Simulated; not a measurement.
# Screened interactions in SrCrO3 (Pm-3m), part 2 of 2

How strongly is the local Coulomb interaction screened in SrCrO3 (Pm-3m)?

Non-magnetic LDA, then constrained RPA, plane waves, PAW.

So far. Step 3 (Constrained RPA: Cr d, bands v1 to c4, 4×4×4 mesh …): On the Cr d shell, screening brings the on-site interaction from 16.8 eV down to U = 2.99 eV.

## 4. Constrained RPA: Cr d + anion p, bands v10 to c4, 4×4×4 mesh, medium accuracy

Level of this step: constrained RPA on LDA, plane waves, PAW.

input.yaml

```yaml
crystal:
  lattice:
    - [0.0, -3.82, 0.0]
    - [0.0, 0.0, 3.82]
    - [-3.82, 0.0, 0.0]
  atoms:
    - { symbol: Sr, position: [0.0, 0.0, 0.0] }
    - { symbol: Cr, position: [0.5, 0.5, 0.5] }
    - { symbol: O, position: [0.5, 0.5, 0.0] }
    - { symbol: O, position: [0.5, 0.0, 0.5] }
    - { symbol: O, position: [0.0, 0.5, 0.5] }
kpoints:
  mp_grid: { grid: [8, 8, 8] }
hamiltonian:
  xc: lda
scf:
  occupations: { method: gaussian, width: 0.08 }
  n_extra_bands: 19
  max_iter: 150
  lower_state_search: "off"
output:
  crpa:
    kmesh: [4, 4, 4]
    target_bands: [v10, c4]
    projections: [{ species: Cr, l: d, shell: 3 }, { species: O, l: p, shell: 2 }]
  local_orbitals:
    kmesh: [8, 8, 8]
    orbitals: [{ species: Cr, l: d, shell: 3 }, { species: O, l: p, shell: 2 }]
    window: { bands: [v10, c4] }
    seedname: lo
```

Launch:

```console
$ dft run input.yaml --threads 16 --pin off --max-ram 36864MiB --backend cpu --events-out ev --progress --plain --runs-dir out
```

Numbers of over 12 decimals in the logs are rounded to 6 here.

The log of the run:

```text
[...]
Crystal: 5 atoms, lattice volume = 55.743 Å³
Basis set: ecut = 420 eV, 1045 PW (Γ)
Bands: 40, of which v1, the nominal top of the filled ones, is band 21 counted from 1 (20 counted from 0)
Symmetry: 48 space group operations
[...]
k-points: 35 of 512
[...]
SCF iter   1: F=—  HF=-8438.134961 eV  |F-HF|=—  |Δ(HF+E_count)|=         —  Δρ=1.88e-2  dr2=1.71e-1  ethr=1.77e-3  ⟨swp⟩=7.5  Hψ=6905  notcnv=0  defer=246
[...]
SCF iter   6: F=-8438.091227 eV  HF=-8438.091227 eV  |F-HF|=2.67e-8  |Δ(HF+E_count)|=   1.57e-8  Δρ=1.08e-5  dr2=6.80e-8  ethr=2.38e-10  ⟨swp⟩=11.7  Hψ=7517  notcnv=0
SCF 1 converged in 6 iterations: F = -8438.091227 eV  dr2 = 6.80e-8
[...]
cRPA screening: q 1/64
cRPA screening: q 2/64
cRPA screening: q 8/64 (q-point 3)
cRPA screening: q 11/64 (q-point 6)
cRPA screening: q 17/64 (q-point 7)
cRPA screening: q 29/64 (q-point 8)
cRPA screening: q 35/64 (q-point 11)
cRPA screening: q 38/64 (q-point 22)
cRPA screening: q 40/64 (q-point 23)
cRPA screening: q 46/64 (q-point 24)
cRPA screening: q 52/64 (q-point 27)
cRPA screening: q 58/64 (q-point 28)
cRPA screening: q 64/64 (q-point 43)
SCF converged after 6 iterations
Free energy (F): -8438.091227 eV
[...]
Internal energy: -8438.086788 eV  (E = F + TS)
E sigma→0 (E₀):  -8438.089008 eV
Entropy (-TS):   -0.004439 eV (-0.888 meV/atom)
Fermi energy:    11.838399 eV
[...]
--- Band table (eV; the first three rows and the last of 35) ---
  k-point 0: bands = [... 17 lower, 9.7761, 9.7761, 9.7761, 10.4584, 10.4584, 10.4584, 12.3689, 12.3689, ... 15 higher]
  k-point 1: bands = [... 17 lower, 9.2521, 9.6050, 9.6050, 10.4711, 10.9356, 10.9356, 12.3722, 12.9151, ... 15 higher]
  k-point 2: bands = [... 17 lower, 8.4611, 9.4376, 9.4376, 10.5023, 11.6490, 11.6490, 12.3785, 13.8042, ... 15 higher]
  k-point 34: bands = [... 17 lower, 10.1997, 10.1997, 10.1997, 12.8332, 12.8332, 12.8332, 16.5903, 16.5903, ... 15 higher]
[...]
χ-basis size per q: N_G = 192..211
[...]
Each shell's averages of U are screened by what lies outside the whole window alone: parameters of one model of all the shells.
[...]
screened: U = 10.8789 eV, U' = 9.5699 eV, J = 0.6491 eV
      screened, to within: U = 2.1e-2 eV, U' = 2.1e-2 eV, J = 9.2e-4 eV
      bare: V = 22.0034 eV, V' = 20.4074 eV, J = 0.7787 eV
    Site 2, 2P, 3 of 3 p orbitals (Wannier functions 6, 7, 8; wannier90's mr 1, 2, 3):
      screened: U = 7.8161 eV, U' = 6.3775 eV, J = 0.7188 eV
      screened, to within: U = 1.2e-2 eV, U' = 1.2e-2 eV, J = 1.2e-3 eV
      bare: V = 19.0746 eV, V' = 17.2419 eV, J = 0.9125 eV
    Site 3, 2P, 3 of 3 p orbitals (Wannier functions 9, 10, 11; wannier90's mr 1, 2, 3):
      screened: U = 7.8161 eV, U' = 6.3775 eV, J = 0.7188 eV
      screened, to within: U = 1.2e-2 eV, U' = 1.2e-2 eV, J = 1.2e-3 eV
      bare: V = 19.0746 eV, V' = 17.2419 eV, J = 0.9125 eV
    Site 4, 2P, 3 of 3 p orbitals (Wannier functions 12, 13, 14; wannier90's mr 1, 2, 3):
      screened: U = 7.8161 eV, U' = 6.3775 eV, J = 0.7188 eV
      screened, to within: U = 1.2e-2 eV, U' = 1.2e-2 eV, J = 1.2e-3 eV
      bare: V = 19.0746 eV, V' = 17.2419 eV, J = 0.9125 eV
[...]
```

Elapsed: 46 s, on 16 threads of Intel Xeon 6975P-C (Granite Rapids), shared host; peak memory 0.95 GiB; 8.8 min of CPU time.

Numbers from this step:

| Item | Value |
| --- | --- |
| U | 10.88 eV |
| U prime (inter-orbital) | 9.570 eV |
| J | 0.6491 eV |
| bare V | 22.00 eV |
| bare J | 0.7787 eV |
| stated bound on U | 0.02057 eV |
| U over bare V | 0.4944 |
| electrons in the window | 20.00 |
| head of the constrained inverse dielectric matrix | 0.3624 |
| least eigenvalue of the projection's overlap | 0.7986 |
| target functions | 14 |
| bands in the sums | 50 |
| r.m.s. miss of the model bands | 2.79e-4 eV |
| width of the target bands | 12.07 eV |
| weight of the projected orbitals in the window | 0.9457 |

On the Cr d shell, screening brings the on-site interaction from 22.0 eV down to U = 10.88 eV.

Kanamori averages over each shell's functions. Crpa shells, by row:

| site | element | shell | orbitals | U (eV) | U' (eV) | J (eV) | bare V (eV) | bare V' (eV) | bare J (eV) | bound on U (eV) |
| --- | --- | --- | --- | --- | --- | --- | --- | --- | --- | --- |
| 2 | Cr | 3D | 5 | 10.88 | 9.57 | 0.6491 | 22 | 20.41 | 0.7787 | 0.02057 |
| 3 | O | 2P | 3 | 7.816 | 6.378 | 0.7188 | 19.07 | 17.24 | 0.9125 | 0.01152 |
| 4 | O | 2P | 3 | 7.816 | 6.378 | 0.7188 | 19.07 | 17.24 | 0.9125 | 0.01152 |
| 5 | O | 2P | 3 | 7.816 | 6.378 | 0.7188 | 19.07 | 17.24 | 0.9125 | 0.01152 |

Projected local orbitals of the target window. The electronic bands at the labelled points (eV, zero at the Fermi level; # counts the bands kept):

| point | #7 | #8 | #9 | #10 | #11 | #12 | #13 | #14 |
| --- | --- | --- | --- | --- | --- | --- | --- | --- |
| Γ | -2.06 | -2.06 | -2.06 | -1.38 | -1.38 | -1.38 | 0.53 | 0.53 |
| X | -3.79 | -2.56 | -2.56 | -1.29 | 0.55 | 0.55 | 0.55 | 2.84 |
| M | -3.25 | -3.25 | -1.73 | 0.50 | 0.50 | 0.74 | 1.56 | 4.75 |
| Γ | -2.06 | -2.06 | -2.06 | -1.38 | -1.38 | -1.38 | 0.53 | 0.53 |
| R | -1.64 | -1.64 | -1.64 | 0.99 | 0.99 | 0.99 | 4.75 | 4.75 |
| X | -3.79 | -2.56 | -2.56 | -1.29 | 0.55 | 0.55 | 0.55 | 2.84 |
| jump to R | -1.64 | -1.64 | -1.64 | 0.99 | 0.99 | 0.99 | 4.75 | 4.75 |
| M | -3.25 | -3.25 | -1.73 | 0.50 | 0.50 | 0.74 | 1.56 | 4.75 |

The same for Kohn-Sham, solved directly:

| point | #7 | #8 | #9 | #10 | #11 | #12 | #13 | #14 |
| --- | --- | --- | --- | --- | --- | --- | --- | --- |
| Γ | -2.06 | -2.06 | -2.06 | -1.38 | -1.38 | -1.38 | 0.53 | 0.53 |
| X | -3.79 | -2.56 | -2.56 | -1.29 | 0.55 | 0.55 | 0.55 | 2.84 |
| M | -3.25 | -3.25 | -1.73 | 0.50 | 0.50 | 0.74 | 1.56 | 4.75 |
| Γ | -2.06 | -2.06 | -2.06 | -1.38 | -1.38 | -1.38 | 0.53 | 0.53 |
| R | -1.64 | -1.64 | -1.64 | 0.99 | 0.99 | 0.99 | 4.75 | 4.75 |
| X | -3.79 | -2.56 | -2.56 | -1.29 | 0.55 | 0.55 | 0.55 | 2.84 |
| R | -1.64 | -1.64 | -1.64 | 0.99 | 0.99 | 0.99 | 4.75 | 4.75 |
| M | -3.25 | -3.25 | -1.73 | 0.50 | 0.50 | 0.74 | 1.56 | 4.75 |

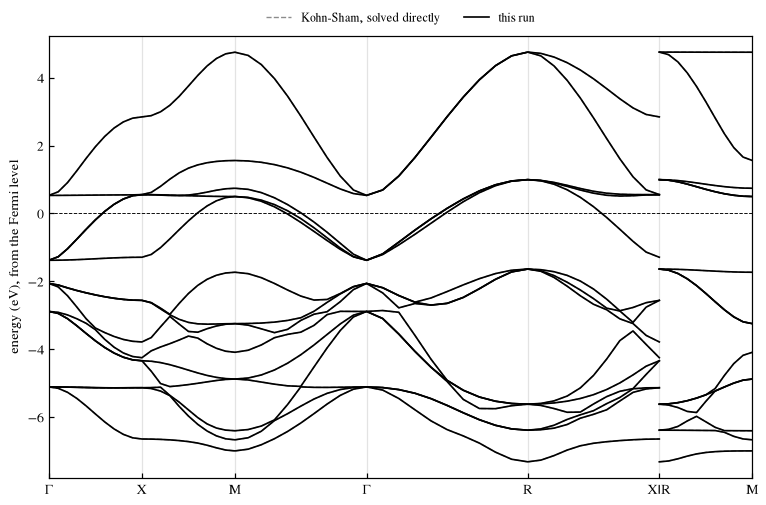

Electronic bands along the path; dashed: Kohn-Sham, solved directly.

Onsite levels, by row:

| orbital | level less Fermi level (eV) |
| --- | --- |
| Cr2 dz2 | 0.1142 |
| Cr2 dxz | -1.23 |
| Cr2 dyz | -1.23 |
| Cr2 dx2-y2 | 0.1142 |
| Cr2 dxy | -1.23 |
| O3 pz | -3.219 |
| O3 px | -3.751 |
| O3 py | -3.219 |
| O4 pz | -3.751 |
| O4 px | -3.219 |
| O4 py | -3.219 |
| O5 pz | -3.219 |
| O5 px | -3.219 |
| O5 py | -3.751 |

Largest distinct elements between sites. Hoppings, by row:

| from | to | cell | distance (Å) | t (eV) |
| --- | --- | --- | --- | --- |
| Cr2 dz2 | O4 pz | 0 1 0 | 1.91 | 2.227 |
| O5 py | Cr2 dx2-y2 | -1 0 0 | 1.91 | 1.929 |
| Cr2 dyz | O4 py | 0 1 0 | 1.91 | -1.156 |
| O5 py | Cr2 dz2 | -1 0 0 | 1.91 | 1.114 |
| O4 pz | O3 px | 0 0 1 | 2.701 | -0.5032 |
| O3 py | O5 py | 0 0 0 | 2.701 | 0.3026 |
| O4 px | O3 pz | 0 -1 1 | 2.701 | 0.2934 |
| O5 pz | O5 pz | 1 0 0 | 3.82 | -0.1569 |
| Cr2 dz2 | Cr2 dz2 | 0 1 0 | 3.82 | 0.1524 |
| O5 py | O5 py | -1 0 0 | 3.82 | -0.1189 |
| Cr2 dx2-y2 | Cr2 dx2-y2 | 0 0 -1 | 3.82 | 0.113 |
| O5 pz | O5 pz | 0 -1 1 | 5.402 | 0.0798 |

## 5. The windows together

Times are wall times on 16 threads of Intel Xeon 6975P-C (Granite Rapids), shared host, good to a factor of about two.

| target | bands | functions | width (eV) | bare V (eV) | U (eV) | U′ (eV) | J (eV) | U/V | time |
| --- | --- | --- | --- | --- | --- | --- | --- | --- | --- |
| Cr d | v1–c4 | 5 | 6.13 | 16.80 | 2.99 | 2.16 | 0.40 | 0.18 | 15 s |
| Cr d + anion p | v10–c4 | 14 | 12.07 | 22.00 | 10.88 | 9.57 | 0.65 | 0.49 | 46 s |

## 6. Summary of results

* Cr d: U 2.99 eV, U′ 2.16 eV, J 0.40 eV, bare V 16.8 eV
* Cr d + anion p: U 10.88 eV, U′ 9.57 eV, J 0.65 eV, bare V 22.0 eV
* method: constrained RPA on non-magnetic LDA, 4×4×4 mesh, static; search for lower states off

In words: For Cr d, screening cuts the on-site interaction from 16.80 eV to 2.99 eV (18 %), while J goes only from 0.53 eV to 0.40 eV: the monopole is screened far more than the multipoles. U − 2J differs from U′ by +0.04 eV, so the Kanamori relation holds well. U is 0.49 times the width of the target bands. With the window Cr d + anion p U becomes 10.88 eV and the bare V 22.00 eV, so U/V goes from 0.18 to 0.49. The parent state is non-magnetic and the interaction static (zero frequency); U depends on the window and the orbitals, so it belongs to this model alone. The bands cross the Fermi level under this constraint, which need not be the crystal's state: magnetic order, correlation or a lattice distortion may open a gap. A window that holds the anion p bands defines a model with explicit ligands; its U belongs to that model and is not the U of DFT+U.

[Paths, hosts, dates, memory and timing lines, banners, echoed tables and standing remarks are left out of the program output.]

[Logs are printed without paths, hosts, clocks, repeated set-up lines and the standing remarks that a program may print on its own settings, such as how far it seeks lower states.]

[Runs of the session that timed out or met a known fault of the program may be left out.]

[Hosts, paths, dates, database ids (printed as entryN), source tags and the programs' standing remarks are cut or masked in the printed files.]
